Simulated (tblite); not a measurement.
## C5H12Si: geometry relaxation

System: C5H12Si.
Method: GFN2-xTB geometry optimisation, gas phase (tblite 0.8.0).

It belongs to a series of runs on one base structure; here: H on C replaced by C2H5.

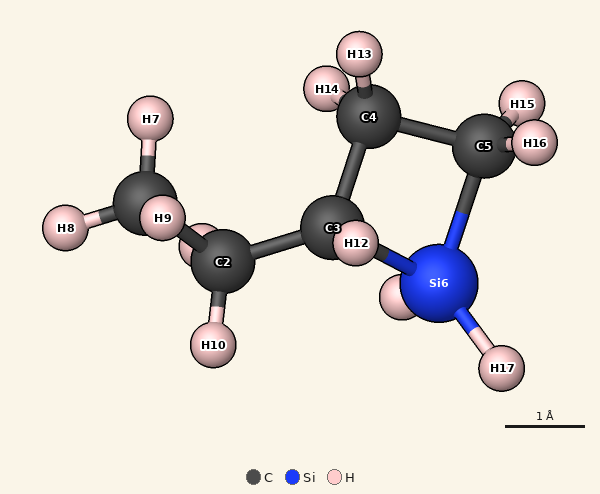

Figure 1. The input geometry (ball-and-stick view, seen at a tilt; atoms are numbered from 1 in the order of the input).

## Results in brief

```tsv
quantity	value
outcome	converged
total energy	−504.1246 eV
hardware	1 CPU thread, shared host
wall time	0.62 s
peak memory	0.18 GiB
```

## Input file
```
{"job": {"kind": "relax", "xc": "GFN2-xTB", "basis": "xTB"}, "charge": 0, "multiplicity": 1}
C      2.423600     0.106700     0.247000
C      1.235500    -0.740300    -0.215800
C      0.026900     0.123100    -0.439900
C     -0.727300     0.696700     0.815100
C     -2.155700     0.659600     0.201100
Si    -1.609700    -0.816300    -0.852300
H      2.193100     0.620700     1.187900
H      3.309100    -0.507900     0.401000
H      2.659100     0.872200    -0.496100
H      1.517400    -1.263900    -1.126600
H      1.043000    -1.515000     0.550400
H      0.189300     0.890600    -1.206900
H     -0.401700     1.693600     1.132800
H     -0.627000     0.057800     1.718800
H     -2.970400     0.481800     0.901000
H     -2.396300     1.543000    -0.398000
H     -1.999300    -0.766600    -2.276700
H     -1.718500    -2.129300    -0.154500
```

The first line tells a small driver script what to run in tblite; the rest is the geometry in Å.

Launched with:
```bash
OMP_NUM_THREADS=1 python <driver script> task.json out
```

## Log
```
step      E/eV     max force
  0    -503.88050    1.550
  1    -503.94945    0.670
  2    -503.99919    0.543
  3    -504.02200    0.445
  4    -504.03854    0.300
  5    -504.04670    0.242
  6    -504.05654    0.290
  7    -504.06508    0.257
  8    -504.07078    0.158
  9    -504.07384    0.129
 10    -504.07624    0.108
 11    -504.07875    0.146
 12    -504.08113    0.128
 13    -504.08306    0.099
 14    -504.08484    0.104
 15    -504.08685    0.104
 16    -504.08882    0.116
 17    -504.09038    0.108
 18    -504.09171    0.097
 19    -504.09320    0.090
 20    -504.09508    0.111
 21    -504.09726    0.107
 22    -504.09948    0.129
 23    -504.10168    0.135
 24    -504.10401    0.146
 25    -504.10624    0.124
 26    -504.10803    0.096
 27    -504.10942    0.091
 28    -504.11056    0.095
 29    -504.11152    0.103
 30    -504.11231    0.070
 31    -504.11298    0.058
 32    -504.11360    0.051
 33    -504.11424    0.074
 34    -504.11487    0.074
 35    -504.11545    0.055
 36    -504.11598    0.051
 37    -504.11651    0.051
 38    -504.11705    0.055
 39    -504.11760    0.052
 40    -504.11807    0.041
 41    -504.11840    0.031
 42    -504.11862    0.035
 43    -504.11880    0.038
 44    -504.11901    0.040
 45    -504.11929    0.044
 46    -504.11962    0.047
 47    -504.11997    0.049
 48    -504.12034    0.046
 49    -504.12076    0.043
 50    -504.12125    0.046
 51    -504.12180    0.057
 52    -504.12239    0.057
 53    -504.12293    0.056
 54    -504.12338    0.043
 55    -504.12370    0.042
 56    -504.12391    0.041
 57    -504.12407    0.034
 58    -504.12422    0.025
 59    -504.12444    0.021
 60    -504.12451    0.020
 61    -504.12456    0.014
 62    -504.12459    0.010
```

## Trajectory as extended XYZ (Å, eV, eV/Å), 6 of the 63 frames kept, from step=0 to step=62
```
18
Properties=species:S:1:pos:R:3:forces:R:3 step=0 energy=-503.88050
C     2.4236    0.1067    0.2470    0.1100   0.1700   0.1650
C     1.2355   -0.7403   -0.2158    0.7510   0.1450   0.6740
C     0.0269    0.1231   -0.4399   -1.3080  -0.7300   0.3970
C    -0.7273    0.6967    0.8151    0.2340   0.4880  -0.3350
C    -2.1557    0.6596    0.2011    0.0230  -0.3670   0.4690
Si   -1.6097   -0.8163   -0.8523    0.0550  -0.1460  -0.5670
H     2.1931    0.6207    1.1879    0.0220  -0.1770  -0.2220
H     3.3091   -0.5079    0.4010   -0.0060   0.0210   0.0040
H     2.6591    0.8722   -0.4961   -0.0250  -0.1250   0.0590
H     1.5174   -1.2639   -1.1266   -0.0710  -0.0070  -0.1950
H     1.0430   -1.5150    0.5504   -0.0920   0.3450  -0.2680
H     0.1893    0.8906   -1.2069    0.2240  -0.0110   0.4630
H    -0.4017    1.6936    1.1328   -0.0240  -0.0080  -0.1810
H    -0.6270    0.0578    1.7188   -0.1370   0.1010  -0.7850
H    -2.9704    0.4818    0.9010    0.0870   0.2430   0.1280
H    -2.3963    1.5430   -0.3980    0.1960  -0.1190   0.2900
H    -1.9993   -0.7666   -2.2767   -0.0190  -0.2530   0.2560
H    -1.7185   -2.1293   -0.1545   -0.0200   0.4320  -0.3520
18
Properties=species:S:1:pos:R:3:forces:R:3 step=12 energy=-504.08113
C     2.4358    0.1213    0.2665   -0.0140   0.0050  -0.0130
C     1.2534   -0.7314   -0.1805   -0.0100  -0.0530  -0.0270
C    -0.0094    0.0771   -0.4359    0.1130   0.0270   0.0530
C    -0.7264    0.7025    0.7786    0.0240   0.0480  -0.0180
C    -2.1647    0.6371    0.2355   -0.0230  -0.0110  -0.0160
Si   -1.6443   -0.8012   -0.9124    0.0110   0.0820   0.0510
H     2.2131    0.6304    1.1998   -0.0280   0.0140   0.0400
H     3.3203   -0.4949    0.4130   -0.0010  -0.0160   0.0170
H     2.6661    0.8708   -0.4859    0.0070   0.0550  -0.0330
H     1.5151   -1.2463   -1.1086    0.0560  -0.0320  -0.0050
H     1.0596   -1.4995    0.5708   -0.0510   0.0040   0.0450
H     0.2398    0.8779   -1.1408   -0.0430  -0.0650  -0.0090
H    -0.3939    1.7040    1.0458    0.0470   0.0670   0.0090
H    -0.6229    0.0633    1.6579    0.0180   0.0190  -0.0580
H    -2.9366    0.5190    0.9912   -0.0070  -0.0810   0.0000
H    -2.3998    1.5380   -0.3325   -0.0020  -0.0150   0.0450
H    -2.0524   -0.8563   -2.3096   -0.0520   0.0220  -0.0630
H    -1.7617   -2.1055   -0.2645   -0.0440  -0.0690  -0.0180
18
Properties=species:S:1:pos:R:3:forces:R:3 step=25 energy=-504.10624
C     2.4228    0.1329    0.2956   -0.0180   0.0010  -0.0260
C     1.2591   -0.7487   -0.1536    0.0110  -0.0190   0.0010
C     0.0090    0.0563   -0.4690   -0.0900  -0.0590  -0.0480
C    -0.6870    0.7284    0.7294    0.0260   0.0310   0.0400
C    -2.1484    0.6128    0.2600    0.0220   0.0040   0.0570
Si   -1.6572   -0.7847   -0.9385    0.0260  -0.0910  -0.0800
H     2.1731    0.6452    1.2237    0.0370  -0.0090  -0.0630
H     3.3223   -0.4607    0.4556   -0.0650  -0.0040   0.0370
H     2.6462    0.8782   -0.4662   -0.0200   0.0200   0.0330
H     1.5515   -1.3058   -1.0464    0.0420  -0.0430  -0.0070
H     1.0347   -1.4722    0.6337    0.0000  -0.0330  -0.0170
H     0.2637    0.8165   -1.2132    0.0340   0.0170   0.0080
H    -0.3520    1.7431    0.9357   -0.0210   0.0870   0.0050
H    -0.5334    0.1325    1.6283    0.0170  -0.0070   0.0410
H    -2.8601    0.3905    1.0494   -0.0260   0.0440   0.0570
H    -2.4710    1.5270   -0.2326   -0.0540  -0.0070  -0.0290
H    -2.1271   -0.7593   -2.3227    0.0340   0.0450  -0.0110
H    -1.8550   -2.1257   -0.3809    0.0450   0.0210   0.0030
18
Properties=species:S:1:pos:R:3:forces:R:3 step=37 energy=-504.11651
C     2.4003    0.1296    0.3058   -0.0110  -0.0310  -0.0160
C     1.2522   -0.7689   -0.1461   -0.0330   0.0050  -0.0250
C     0.0098    0.0434   -0.4867    0.0210   0.0350   0.0310
C    -0.6692    0.7513    0.7069   -0.0020   0.0110   0.0040
C    -2.1443    0.5887    0.2929    0.0070  -0.0150  -0.0240
Si   -1.6596   -0.7827   -0.9468   -0.0060   0.0120   0.0220
H     2.1324    0.6555    1.2195    0.0370  -0.0060  -0.0100
H     3.2977   -0.4578    0.4874    0.0050   0.0070   0.0500
H     2.6268    0.8677   -0.4618   -0.0030  -0.0030   0.0110
H     1.5695   -1.3405   -1.0228   -0.0360   0.0140  -0.0120
H     1.0179   -1.4867    0.6449   -0.0020   0.0240  -0.0140
H     0.2890    0.7873   -1.2399   -0.0040  -0.0090   0.0150
H    -0.3602    1.7854    0.8593    0.0080   0.0110  -0.0140
H    -0.4733    0.1993    1.6266    0.0050   0.0150   0.0030
H    -2.8161    0.3559    1.1167    0.0170   0.0010  -0.0330
H    -2.5224    1.4860   -0.1959    0.0020  -0.0140   0.0390
H    -2.1160   -0.6658   -2.3295   -0.0130  -0.0110  -0.0290
H    -1.8432   -2.1414   -0.4422    0.0090  -0.0470   0.0010
18
Properties=species:S:1:pos:R:3:forces:R:3 step=50 energy=-504.12125
C     2.3968    0.1103    0.3147    0.0360   0.0110   0.0080
C     1.2385   -0.7676   -0.1497    0.0200   0.0120   0.0150
C     0.0105    0.0616   -0.4894   -0.0260  -0.0050  -0.0360
C    -0.6655    0.7825    0.6965   -0.0010   0.0060   0.0000
C    -2.1436    0.5683    0.3114    0.0230   0.0190   0.0190
Si   -1.6504   -0.7787   -0.9504   -0.0290  -0.0290  -0.0210
H     2.1245    0.6595    1.2134   -0.0110  -0.0240   0.0040
H     3.2771   -0.4897    0.5330    0.0120  -0.0300   0.0160
H     2.6616    0.8348   -0.4530   -0.0140  -0.0150  -0.0330
H     1.5406   -1.3403   -1.0307    0.0270   0.0240  -0.0040
H     0.9918   -1.4868    0.6351   -0.0120   0.0100   0.0180
H     0.2949    0.7964   -1.2470    0.0310   0.0240  -0.0210
H    -0.3800    1.8301    0.7986   -0.0280  -0.0040   0.0110
H    -0.4316    0.2759    1.6335   -0.0220  -0.0040  -0.0200
H    -2.7891    0.3021    1.1457    0.0130   0.0110  -0.0140
H    -2.5614    1.4586   -0.1560   -0.0290  -0.0130   0.0220
H    -2.1222   -0.6520   -2.3305    0.0040   0.0060   0.0190
H    -1.8012   -2.1586   -0.4869    0.0040   0.0030   0.0140
18
Properties=species:S:1:pos:R:3:forces:R:3 step=62 energy=-504.12459
C     2.4018    0.0889    0.3308   -0.0080   0.0000  -0.0030
C     1.2279   -0.7595   -0.1493   -0.0030  -0.0030   0.0030
C     0.0143    0.0863   -0.5123    0.0080   0.0000   0.0020
C    -0.6657    0.8174    0.6678    0.0080  -0.0020  -0.0030
C    -2.1456    0.5427    0.3322    0.0050  -0.0040  -0.0030
Si   -1.6441   -0.7710   -0.9607    0.0030   0.0050   0.0010
H     2.1229    0.6618    1.2121    0.0020   0.0030   0.0010
H     3.2533   -0.5394    0.5855   -0.0070   0.0030  -0.0060
H     2.7088    0.7864   -0.4462    0.0040  -0.0010   0.0000
H     1.5363   -1.3382   -1.0243   -0.0040   0.0030   0.0030
H     0.9542   -1.4712    0.6335   -0.0070   0.0020   0.0060
H     0.3199    0.8100   -1.2730   -0.0050  -0.0010  -0.0010
H    -0.4213    1.8776    0.7318    0.0030   0.0010   0.0030
H    -0.3932    0.3497    1.6135    0.0010  -0.0040   0.0040
H    -2.7404    0.2288    1.1869    0.0010   0.0040  -0.0010
H    -2.6315    1.4174   -0.0963   -0.0040  -0.0050   0.0030
H    -2.1436   -0.6209   -2.3270    0.0000  -0.0030  -0.0070
H    -1.7628   -2.1607   -0.5167    0.0030   0.0030  -0.0020
```

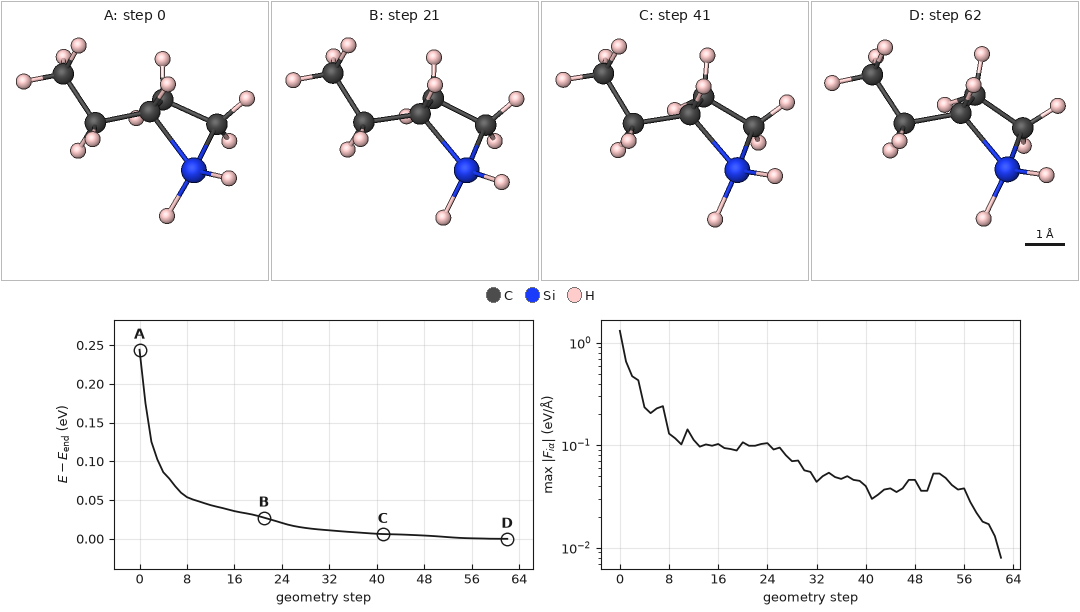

Figure 2. Frames of the relaxation (ball-and-stick view, seen at a tilt) above the curves, on which the letters mark them (steps are counted from 0).

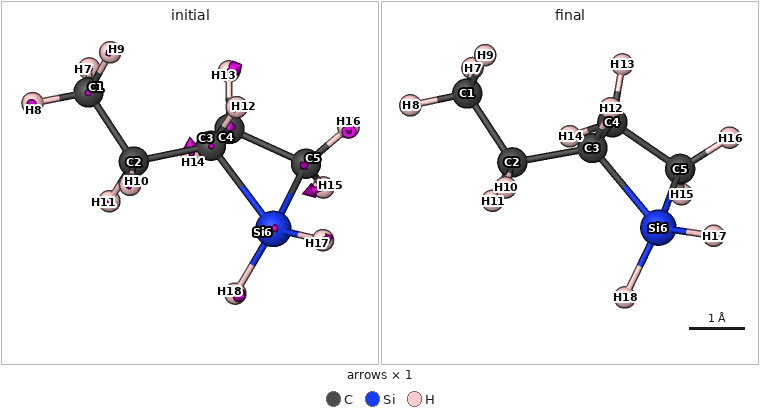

Figure 3. Before (left) and after (right) the relaxation, at one scale (ball-and-stick view, seen at a tilt). The pink arrows give the displacements, at true length. The atom that moves furthest after the best rigid fit is H15 (0.45 Å). Largest moves by element: H 0.45 Å, C 0.20 Å, Si 0.13 Å. Among the contacts that change: Si6–H18 1.491 → 1.464 Å, C3–C4 1.573 → 1.546 Å, C2–C3 1.502 → 1.523 Å, C5–Si6 1.894 → 1.910 Å. Among the angles that change: H17–Si6–H18 117.5° → 110.7°, C2–C3–H12 112.8° → 108.1°, C2–C3–Si6 115.7° → 119.7°. The energy falls by 0.244 eV in 62 geometry steps. Largest force component: 1.3 eV/Å at the start, 0.008 eV/Å at the end. (Atoms are counted from 1 in the order of the input.)

Hardware: one thread of Arm Neoverse N1. The machine was shared with other jobs.
